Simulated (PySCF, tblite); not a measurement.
**C₄H₁₁B₂P: geometry, infrared bands and NMR shifts**

Aim: predict the infrared bands and NMR shifts of C₄H₁₁B₂P (`BPB(C)C1CC1`).

Computed with tblite 0.8.0 and PySCF 2.14.0, with density-fitted response routines of our own, on a single molecule in the gas phase. Atoms count from 0, in the outputs and in this text.

**1. The starting structure**

18 atoms, charge 0, multiplicity 1; geometry from: force field or distance geometry start.

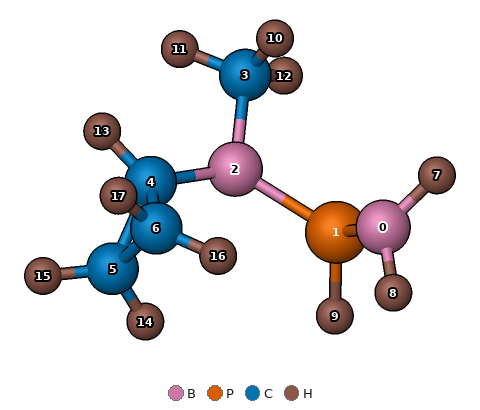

The starting geometry (boron pink, phosphorus orange, carbon blue, hydrogen brown), atoms numbered.

**2. Optimising the geometry with GFN2-xTB**

The job: settings as JSON, then the geometry in Å.

```
{"job": {"kind": "relax", "xc": "GFN2-xTB", "basis": "xTB"}, "charge": 0, "multiplicity": 1}
B      2.594700    -0.506600     0.283400
P      1.637900     0.264400    -1.201800
B     -0.122100     0.835700    -0.774500
C     -0.302700     2.399100    -0.416600
C     -1.271200    -0.093600    -0.182200
C     -1.609800    -1.399600    -0.841500
C     -0.877300    -1.395900     0.474100
H      3.314500     0.223800     0.901100
H      3.005700    -1.614900     0.143300
H      1.756400    -0.483400    -2.413500
H      0.176800     2.494500     0.592700
H     -1.406000     2.598800    -0.303500
H      0.171300     3.018800    -1.153900
H     -2.162000     0.412500     0.249200
H     -1.031300    -1.683300    -1.727200
H     -2.641500    -1.812300    -0.769300
H      0.191400    -1.693100     0.437500
H     -1.433600    -1.558600     1.426300
```

Launch:

```
OMP_NUM_THREADS=1 python probes_run.py task.json out
```

This one command runs all jobs of the session in turn.

Standard output:

```text
step      E/eV     max force
  0    -518.53263    1.811
  1    -518.80065    1.463
  2    -519.07388    1.004
  3    -519.17481    0.912
  4    -519.31907    0.746
  5    -519.40888    0.691
  6    -519.48364    0.627
  7    -519.53687    0.592
  8    -519.58636    0.542
  9    -519.62842    0.471
 10    -519.67015    0.589
 11    -519.70885    0.666
 12    -519.74679    0.567
 13    -519.77247    0.358
 14    -519.78317    0.255
 15    -519.79127    0.252
 16    -519.79970    0.216
 17    -519.80909    0.269
 18    -519.81869    0.275
 19    -519.82686    0.207
 20    -519.83404    0.224
 21    -519.84184    0.269
 22    -519.85007    0.223
 23    -519.85592    0.169
 24    -519.85936    0.121
 25    -519.86216    0.149
 26    -519.86532    0.166
 27    -519.86950    0.145
 28    -519.87341    0.139
 29    -519.87624    0.122
 30    -519.87863    0.131
 31    -519.88132    0.125
 32    -519.88389    0.122
 33    -519.88581    0.115
 34    -519.88728    0.093
 35    -519.88893    0.129
 36    -519.89120    0.138
 37    -519.89379    0.125
 38    -519.89626    0.110
 39    -519.89886    0.138
 40    -519.90233    0.220
 41    -519.90684    0.235
 42    -519.91164    0.231
 43    -519.91583    0.144
 44    -519.91936    0.167
 45    -519.92285    0.214
 46    -519.92651    0.179
 47    -519.92970    0.131
 48    -519.93262    0.137
 49    -519.93628    0.173
 50    -519.94064    0.269
 51    -519.94576    0.227
 52    -519.95086    0.181
 53    -519.95602    0.171
 54    -519.95825    0.188
 55    -519.96404    0.175
 56    -519.96936    0.155
 57    -519.97278    0.128
 58    -519.97516    0.130
 59    -519.97780    0.117
 60    -519.98109    0.122
 61    -519.98461    0.129
 62    -519.98715    0.108
 63    -519.98954    0.100
 64    -519.99172    0.115
 65    -519.99380    0.125
 66    -519.99556    0.139
 67    -519.99699    0.076
 68    -519.99813    0.069
 69    -519.99924    0.083
 70    -520.00050    0.101
 71    -520.00222    0.104
 72    -520.00465    0.110
 73    -520.00796    0.135
 74    -520.01195    0.163
 75    -520.01664    0.191
 76    -520.02076    0.290
 77    -520.02575    0.207
 78    -520.03064    0.156
 79    -520.03683    0.121
 80    -520.03941    0.151
 81    -520.04523    0.191
 82    -520.05130    0.208
 83    -520.05408    0.330
 84    -520.05920    0.119
 85    -520.06096    0.085
 86    -520.06335    0.125
 87    -520.06482    0.115
 88    -520.06652    0.073
 89    -520.06740    0.058
 90    -520.06800    0.058
 91    -520.06857    0.053
 92    -520.06908    0.053
 93    -520.06947    0.053
 94    -520.06976    0.043
 95    -520.06999    0.035
 96    -520.07023    0.037
 97    -520.07055    0.047
 98    -520.07101    0.056
 99    -520.07148    0.045
100    -520.07181    0.034
101    -520.07203    0.036
102    -520.07227    0.035
103    -520.07256    0.035
104    -520.07287    0.036
105    -520.07315    0.030
106    -520.07337    0.032
107    -520.07360    0.038
108    -520.07384    0.040
109    -520.07405    0.030
110    -520.07420    0.022
111    -520.07432    0.021
112    -520.07445    0.027
113    -520.07459    0.027
114    -520.07467    0.017
115    -520.07471    0.015
116    -520.07474    0.015
117    -520.07478    0.016
118    -520.07484    0.017
119    -520.07490    0.018
120    -520.07497    0.018
121    -520.07508    0.022
122    -520.07524    0.031
123    -520.07545    0.037
124    -520.07563    0.029
125    -520.07575    0.018
126    -520.07582    0.018
127    -520.07589    0.026
128    -520.07599    0.023
129    -520.07609    0.026
130    -520.07618    0.023
131    -520.07627    0.022
132    -520.07634    0.018
133    -520.07640    0.027
134    -520.07647    0.019
135    -520.07655    0.019
136    -520.07666    0.028
137    -520.07677    0.032
138    -520.07692    0.031
139    -520.07709    0.027
140    -520.07728    0.035
141    -520.07713    0.082
142    -520.07752    0.029
143    -520.07763    0.029
144    -520.07809    0.044
145    -520.07834    0.038
146    -520.07889    0.051
147    -520.07929    0.051
148    -520.07954    0.061
149    -520.07988    0.051
150    -520.08027    0.043
151    -520.08067    0.030
152    -520.08072    0.024
153    -520.08079    0.017
154    -520.08083    0.015
155    -520.08086    0.012
156    -520.08088    0.012
157    -520.08091    0.014
158    -520.08094    0.018
159    -520.08098    0.018
160    -520.08102    0.024
161    -520.08106    0.017
162    -520.08109    0.027
163    -520.08114    0.018
164    -520.08116    0.007
```

Step by step: (not every step is listed)

| step | energy from step 0 (eV) | largest force (eV/Å) |
| --- | --- | --- |
| 0 | 0.0000 | 1.8114 |
| 1 | -0.2680 | 1.4629 |
| 2 | -0.5412 | 1.0043 |
| 3 | -0.6422 | 0.9121 |
| 4 | -0.7864 | 0.7458 |
| 5 | -0.8762 | 0.6907 |
| 6 | -0.9510 | 0.6270 |
| 7 | -1.0042 | 0.5923 |
| 8 | -1.0537 | 0.5419 |
| 23 | -1.3233 | 0.1686 |
| 38 | -1.3636 | 0.1098 |
| 53 | -1.4234 | 0.1714 |
| 68 | -1.4655 | 0.0692 |
| 83 | -1.5214 | 0.3305 |
| 98 | -1.5384 | 0.0557 |
| 113 | -1.5420 | 0.0269 |
| 128 | -1.5434 | 0.0232 |
| 143 | -1.5450 | 0.0291 |
| 158 | -1.5483 | 0.0181 |
| 159 | -1.5483 | 0.0179 |
| 160 | -1.5484 | 0.0244 |
| 161 | -1.5484 | 0.0174 |
| 162 | -1.5485 | 0.0270 |
| 163 | -1.5485 | 0.0176 |
| 164 | -1.5485 | 0.0066 |

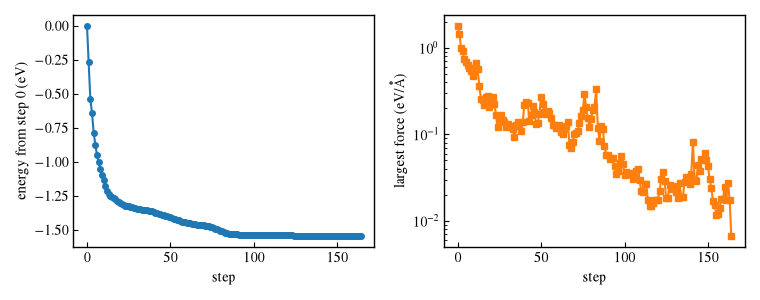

Energy and largest force along the relaxation.

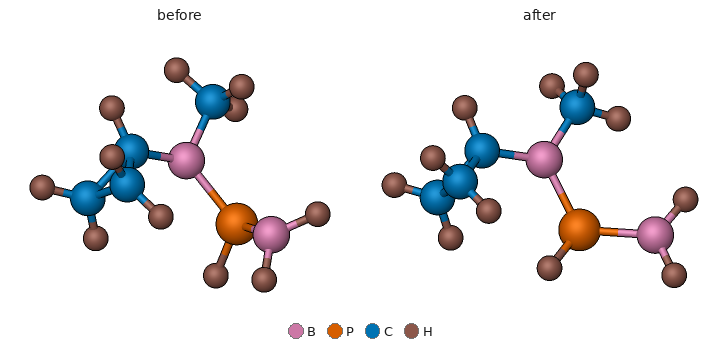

Before and after, at one scale.

Distances of close pairs at the start and the end, largest changes first:

| bond | before (Å) | after (Å) | change (Å) |
| --- | --- | --- | --- |
| B0–P1 | 1.928 | 1.799 | -0.128 |
| P1–B2 | 1.899 | 1.841 | -0.059 |
| P1–H9 | 1.429 | 1.378 | -0.051 |
| C3–H11 | 1.127 | 1.090 | -0.037 |
| B2–C4 | 1.592 | 1.557 | -0.035 |
| C6–H17 | 1.115 | 1.080 | -0.035 |
| C5–H15 | 1.114 | 1.080 | -0.034 |
| C3–H10 | 1.121 | 1.090 | -0.031 |

The next job starts from the end point, and lists it.

**3. Harmonic vibrations with GFN2-xTB**

The job: settings as JSON, then the geometry in Å.

```
{"job": {"kind": "ir", "xc": "GFN2-xTB", "basis": "xTB"}, "charge": 0, "multiplicity": 1}
B      3.101856     0.321611    -0.426646
P      1.482357    -0.219974    -0.993303
B     -0.043309     0.591103    -0.359063
C     -0.019557     2.151462    -0.090286
C     -1.366387    -0.196803    -0.130563
C     -1.745666    -1.377649    -1.004266
C     -1.365350    -1.615368     0.408728
H      3.276426     1.456194    -0.197687
H      3.986855    -0.441140    -0.365789
H      1.369508    -1.592387    -0.957802
H     -0.158733     2.357218     0.971432
H     -0.837394     2.657388    -0.602843
H      0.907760     2.633202    -0.394022
H     -2.219271     0.388564     0.201808
H     -1.051498    -1.668687    -1.779425
H     -2.782594    -1.480036    -1.287939
H     -0.408608    -2.074481     0.614307
H     -2.135154    -1.883899     1.116941
```

Standard output:

```text
mode    cm-1     km/mol
  1      45.9      0.58
  2      68.7      1.71
  3      79.1      0.05
  4     134.0      0.26
  5     169.0      0.62
  6     193.4      0.84
  7     233.5      1.94
  8     291.7      3.73
  9     404.7      0.61
 10     430.8     16.86
 11     523.4     10.75
 12     565.0      7.60
 13     709.8     14.09
 14     766.8     89.88
 15     793.3      6.90
 16     818.5     37.06
 17     823.4     19.68
 18     847.2     22.56
 19     869.6     19.92
 20     883.6     14.37
 21     917.0      0.88
 22     973.9     47.07
 23     992.4     61.04
 24    1059.3     20.98
 25    1066.4      1.69
 26    1070.0    116.01
 27    1116.8      0.40
 28    1149.6     60.63
 29    1163.2      0.07
 30    1168.4    165.31
 31    1265.4     10.83
 32    1355.1     35.71
 33    1391.2     20.38
 34    1439.5      0.02
 35    1483.7      1.81
 36    1487.1      1.54
 37    1493.8      1.47
 38    2360.6    133.05
 39    2620.7    133.91
 40    2658.9    113.43
 41    2994.7     27.06
 42    3009.4      3.04
 43    3015.1     71.84
 44    3028.5     18.06
 45    3068.1     18.34
 46    3075.0     14.15
 47    3080.9     23.67
 48    3096.1     92.44
```

Which atoms move in the most intense modes:

| cm⁻¹ | km/mol | atoms |
| --- | --- | --- |
| 767 | 89.9 | H7 37 %, H8 35 %, B0 23 % |
| 1070 | 116.0 | B2 53 %, C3 13 % |
| 1168 | 165.3 | H7 35 %, H8 33 %, B0 16 % |
| 2361 | 133.1 | H9 97 % |
| 2621 | 133.9 | H7 53 %, H8 43 % |
| 2659 | 113.4 | H8 50 %, H7 39 %, B0 11 % |
| 3015 | 71.8 | H13 61 %, H11 20 % |
| 3096 | 92.4 | H15 35 %, H17 31 %, H14 15 % |

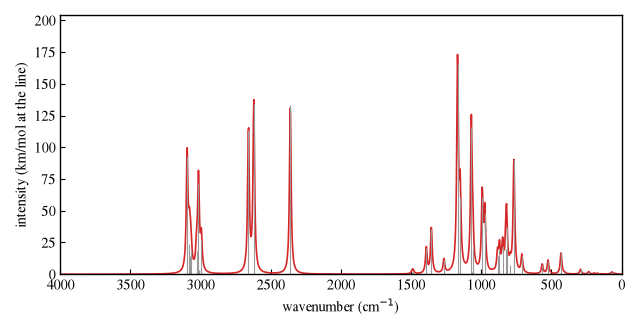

The infrared spectrum from these modes, unscaled. Lines are broadened to a width of 14 cm⁻¹ (Lorentzian).

**4. NMR shieldings: PBE0/pcSseg-1**

Same as in step 3 but for these lines:

```diff
@@ -1,2 +1,2 @@
-{"job": {"kind": "ir", "xc": "GFN2-xTB", "basis": "xTB"}, "charge": 0, "multiplicity": 1}
+{"job": {"kind": "nmr", "xc": "PBE0", "basis": "pcSseg-1"}, "charge": 0, "multiplicity": 1}
 B      3.101856     0.321611    -0.426646
```

Level: GIAO PBE0/pcSseg-1 NMR shielding, non-relativistic, gas phase.

Standard output:

```text
coarse grid: 14960 points
cycle   1  E = -549.5398654187  dE =  7.315e-01  |g| = 4.159e-01  |ddm| = 3.654e+00
cycle   2  E = -549.5345705468  dE =  5.295e-03  |g| = 4.520e-01  |ddm| = 8.404e-01
cycle   3  E = -549.5906378055  dE = -5.607e-02  |g| = 3.936e-02  |ddm| = 4.681e-01
cycle   4  E = -549.5909566843  dE = -3.189e-04  |g| = 2.220e-02  |ddm| = 7.297e-02
cycle   5  E = -549.5910945377  dE = -1.379e-04  |g| = 5.543e-03  |ddm| = 2.992e-02
cycle   6  E = -549.5911026077  dE = -8.070e-06  |g| = 1.847e-03  |ddm| = 8.094e-03
final grid: 138272 points
cycle   7  E = -549.6296637453  dE = -5.275e-05  |g| = 9.640e-03  |ddm| = 3.902e-02
cycle   8  E = -549.6296528685  dE =  1.088e-05  |g| = 1.152e-02  |ddm| = 1.883e-02
cycle   9  E = -549.6296893974  dE = -3.653e-05  |g| = 5.686e-04  |ddm| = 1.103e-02
cycle  10  E = -549.6296894852  dE = -8.779e-08  |g| = 2.589e-04  |ddm| = 1.025e-03
cycle  11  E = -549.6296895050  dE = -1.984e-08  |g| = 6.468e-05  |ddm| = 3.591e-04
cycle  12  E = -549.6296895062  dE = -1.221e-09  |g| = 2.176e-05  |ddm| = 1.022e-04
cycle  13  E = -549.6296895063  dE = -1.301e-10  |g| = 4.478e-06  |ddm| = 2.571e-05
converged SCF energy = -549.6296895063

GIAO shielding tensors (ppm)
atom      isotropic    diamagn.    paramagn.     s11        s22        s33       span
  0 B       32.969     196.448    -163.478    -56.581      6.725    148.765    205.346
  1 P      368.201     973.114    -604.912    167.306    465.198    472.101    304.795
  2 B       21.033     190.842    -169.809    -37.954    -15.903    116.956    154.910
  3 C      173.987     252.507     -78.519    150.786    183.698    187.478     36.692
  4 C      172.169     252.053     -79.884    122.935    173.984    219.587     96.652
  5 C      173.050     255.332     -82.283    144.875    173.216    201.058     56.183
  6 C      172.106     252.292     -80.186    142.603    172.339    201.375     58.772
  7 H       23.997      30.350      -6.352     16.355     26.641     28.995     12.641
  8 H       23.988      29.210      -5.222     16.844     26.783     28.336     11.492
  9 H       27.272      33.646      -6.374     22.121     29.002     30.692      8.571
 10 H       30.671      31.292      -0.621     26.859     28.620     36.535      9.675
 11 H       30.512      30.394       0.118     26.384     29.053     36.100      9.716
 12 H       29.866      31.479      -1.614     25.112     29.476     35.009      9.896
 13 H       30.804      33.260      -2.456     23.781     29.050     39.582     15.801
 14 H       31.010      32.669      -1.659     24.609     29.703     38.718     14.110
 15 H       30.568      30.598      -0.030     24.682     26.357     40.664     15.982
 16 H       31.080      33.075      -1.995     24.660     29.695     38.886     14.227
 17 H       30.621      30.723      -0.102     24.663     26.471     40.727     16.064
```

It took 45 s on 1 thread of Arm Neoverse V1, shared host; peak memory 0.88 GiB.

Shifts follow as δ = σ(reference) − σ, with reference shieldings (ppm) from runs at the same level and on the same kind of geometry: ¹H TMS 31.72, ¹³C TMS 186.9, ³¹P H3PO4 318.4, ¹¹B BF3·OEt2 100.1. The references are single molecules in the gas phase, so shifts against H2O, NH3, PH3, H3PO4 or CFCl3 are not on the usual liquid scales and can be off by tens of ppm. Atoms listed in one row are averaged.

| atoms | environment | σ (ppm) | δ (ppm) | δ scaled to CDCl3 |
| --- | --- | --- | --- | --- |
| C4 | three-membered-ring carbon | 172.2 | 14.8 | 12.5 |
| C5, C6 | three-membered-ring carbon | 172.6 | 14.3 | 12.1 |
| C3 | methyl carbon bonded to B | 174.0 | 12.9 | 10.7 |
| H7, H8 | hydrogen on a boron bonded to P | 23.99 | 7.72 | – |
| H9 | hydrogen on a phosphorus bonded to 2 B | 27.27 | 4.45 | – |
| H10, H11, H12 | hydrogen on a methyl carbon bonded to B | 30.35 | 1.37 | 1.39 |
| H15, H17 | hydrogen on a three-membered-ring carbon | 30.59 | 1.12 | 1.16 |
| H13 | hydrogen on a three-membered-ring carbon | 30.80 | 0.91 | 0.97 |
| H14, H16 | hydrogen on a three-membered-ring carbon | 31.05 | 0.67 | 0.74 |
| B2 | boron bonded to 2 C, P | 21.0 | 79.0 | – |
| B0 | boron bonded to P, 2 H | 33.0 | 67.1 | – |
| P1 | phosphorus bonded to 2 B, H | 368.2 | -49.8 | – |

The scaled column applies a straight-line fit of computed shieldings to shifts measured in CDCl3 (root-mean-square error 0.16 ppm for H, 1.9 ppm for C).

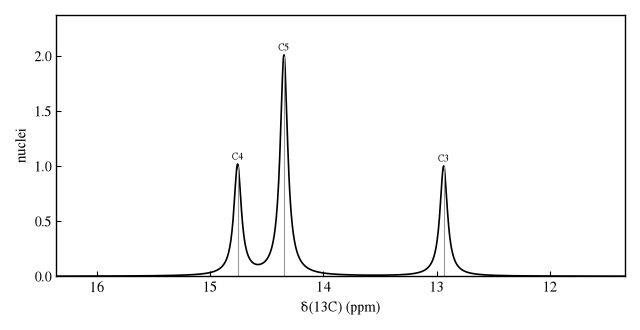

¹³C lines at the computed shifts, without couplings. Lines are broadened to a width of 0.08 ppm (Lorentzian).

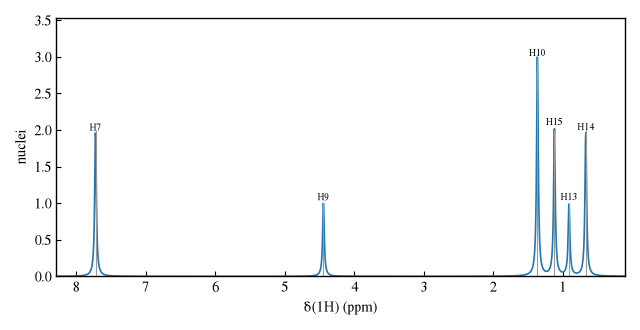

¹H lines at the computed shifts, without couplings. Lines are broadened to a width of 0.03 ppm (Lorentzian).

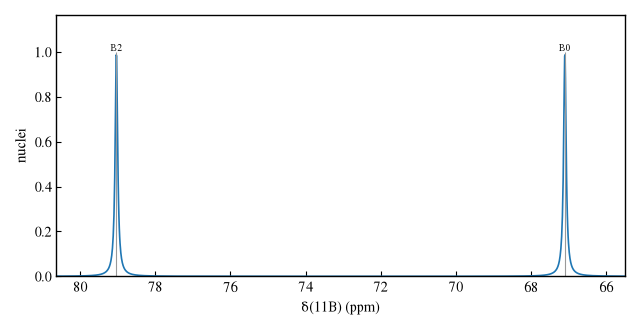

¹¹B lines at the computed shifts, without couplings. Lines are broadened to a width of 0.08 ppm (Lorentzian).

The run also stored atomic charges by several schemes (e):

| atoms | Mulliken | IAO | Hirshfeld | ESP fit |
| --- | --- | --- | --- | --- |
| B0 | -0.05 | -0.28 | 0.04 | 0.13 |
| P1 | -0.21 | 0.29 | 0.05 | -0.36 |
| B2 | 0.42 | 0.07 | 0.13 | 0.55 |
| C3 | -0.51 | -0.56 | -0.19 | -0.73 |
| C4 | -0.46 | -0.26 | -0.11 | -0.37 |
| C5, C6 | -0.20 | -0.27 | -0.08 | -0.27 |

IAO charges:

B0 -0.28; P1 0.29; B2 0.07; C3 -0.56; C4 -0.26; C5 -0.27; C6 -0.27; H7 0.03; H8 0.04; H9 -0.01; H10 0.16; H11 0.16; H12 0.15; H13 0.15; H14 0.14; H15 0.15; H16 0.14; H17 0.15

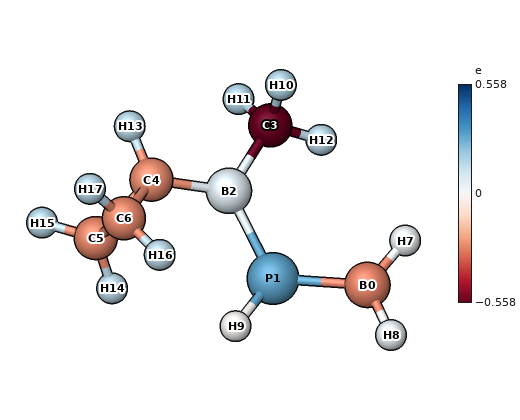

IAO charges, as colours on the atoms.

Mayer bond orders: B0–P1 1.32, P1–B2 1.09, B2–C3 1.05, B2–C4 0.98, C4–C5 0.93, C5–C6 0.99, C6–C4 0.93.

Ring of atoms C4, C5, C6: NICS(0) -43.9, NICS(1) -8.0, NICS(1)zz -25.8 ppm (means of both faces).

In rings of three or four atoms NICS is ruled by the nearby σ bonds, so it says little on aromaticity.

The fields below are evaluated on a grid from the run's orbitals.

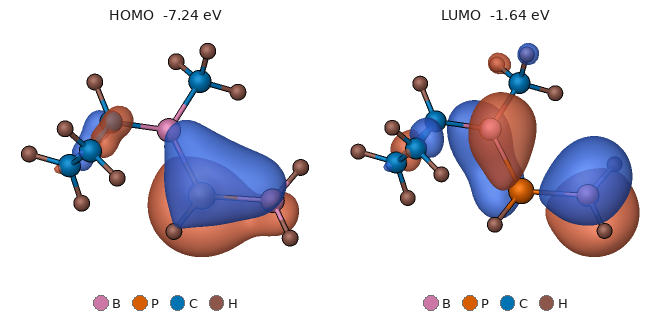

Frontier orbitals at PBE0/pcSseg-1; each surface holds 70 % of the orbital's density, blue and red mark the sign.

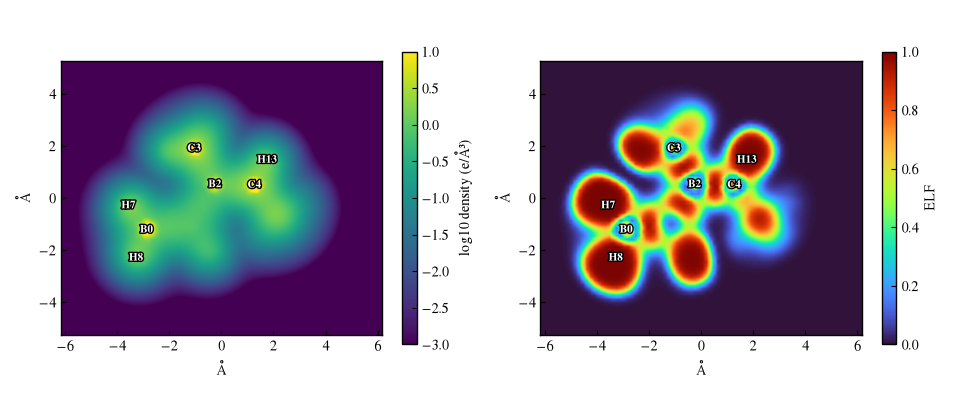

Density (left) and ELF (right) in a plane through or near 7 of the atoms.

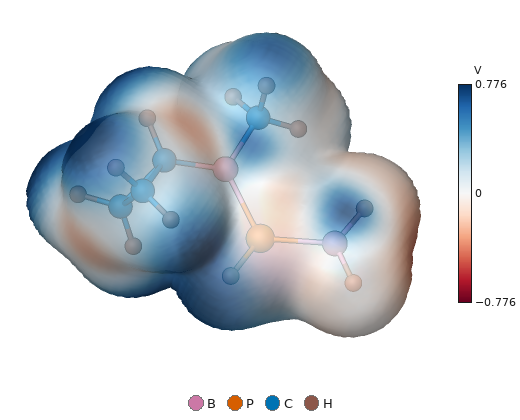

Electrostatic potential on the surface of density 0.002 e/bohr³; red is low, blue high. It runs from -0.49 V near P1 to 0.78 V near H15.

**5. Results**

| quantity | value |
| --- | --- |
| strongest single infrared mode (GFN2-xTB) | 1168 cm⁻¹, 165 km/mol |
| zero-point energy (GFN2-xTB) | 89.0 kcal/mol |
| ¹³C shifts against TMS (PBE0/pcSseg-1, means over atoms taken as alike) | 14.8, 14.3, 12.9 ppm |
| ¹H shifts against TMS (PBE0/pcSseg-1, means over atoms taken as alike) | 7.72, 4.45, 1.37, 1.12, 0.91, 0.67 ppm |
| ¹¹B shifts against BF3·OEt2 (PBE0/pcSseg-1) | 79.0, 67.1 ppm |
| ³¹P shifts against H3PO4 (PBE0/pcSseg-1) | -49.8 ppm |
| surface potential, least and greatest | -0.49 V and 0.78 V |

In words: Relaxing lowered the energy by 1.549 eV in 164 steps; the close pair that moved most is B0–P1, from 1.928 to 1.799 Å. All 48 modes are real, so the xTB geometry is a minimum. The strongest single mode, at 1168 cm⁻¹, is carried by H7, H8, B0. GFN2-xTB is a fitted tight-binding method: band positions and strengths are rough. Its intensities can rank the bands wrongly. At PBE0/pcSseg-1: The widest tensor belongs to P1: span 305 ppm, with a paramagnetic part of -605 ppm. At PBE0/pcSseg-1, counted by nearest atom on the grid, the HOMO lies on P1 56 %; B0 15 %, the LUMO on B0 37 %; B2 23 %.
